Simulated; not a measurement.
## How methods differ on CH3AlF2O (SMILES C[O][Al]([F])[F])

CH3AlF2O has 8 atoms, charge 0, and is taken as a singlet. As SMILES, `C[O][Al]([F])[F]`. The shape was relaxed beforehand at PBE0/def2-SVP.

```xyz
8

C    -0.2460    0.9100    0.8949
O    -0.4020   -0.2801    0.1933
Al    0.2477   -1.1661   -1.0614
F    -0.4234   -2.6185   -1.4572
F     1.5492   -0.6485   -1.9366
H     0.5970    1.5199    0.5233
H    -0.0683    0.7051    1.9646
H    -1.1619    1.5213    0.8231
```

Each level gives the dissociation energy of the Al3–O2 bond into doublet AlF2 and doublet CH3O (shapes relaxed at PBE0/def2-SVP, no zero-point term) (eV). The values are calculated.

```
           level                    kind  program  value (eV)  less CCSD(T)/def2-SVP  CPU time (all runs)
     HF/def2-SVP            Hartree–Fock  unnamed        3.87                  -1.11               0.74 s
    PBE/def2-SVP                     GGA  unnamed        4.73                  -0.25                1.8 s
 r2SCAN/def2-SVP                meta-GGA  unnamed        4.81                  -0.17                4.4 s
  B3LYP/def2-SVP           global hybrid  unnamed        4.81                  -0.17                2.6 s
wB97M-V/def2-SVP  range-separated hybrid  unnamed        5.18                  +0.20                 10 s
    MP2/def2-SVP     perturbation theory  unnamed        5.27                  +0.29                0.9 s
CCSD(T)/def2-SVP   coupled cluster or CI  unnamed        4.98                   0.00                5.6 s
```

Differences are taken from CCSD(T)/def2-SVP for orientation; it has basis-set and higher-order errors of its own. The values span 3.87 to 5.27 eV. Hartree–Fock misses the correlation of the electron pair that is broken and comes out low. Measured bond enthalpies also hold zero-point and thermal terms, a few tenths of an eV less. CPU times are rough (shared hosts): they show what a rung costs within a factor of a few.

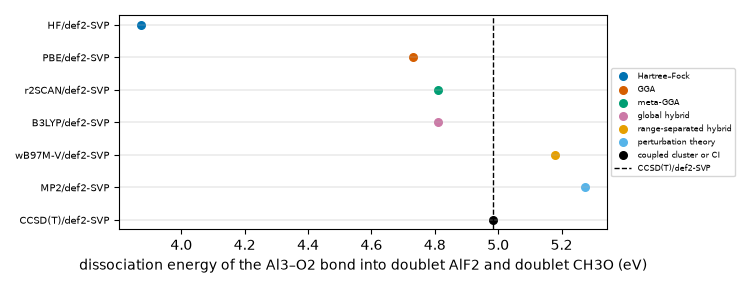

The values of the table, level by level.

Time and hardware: 21 timed runs behind this (inputs of 3 to 8 atoms) took 0.14 to 4.8 s of wall time each (median 0.76 s), on one thread of AMD EPYC 9R45 (Zen 5). Launch command of the longest: `dft run in.yaml --threads 1 --pin off --max-ram 3480MiB --events-out events.jsonl --progress --plain --runs-dir runs`. The machines were shared with other jobs. The program was a development build.
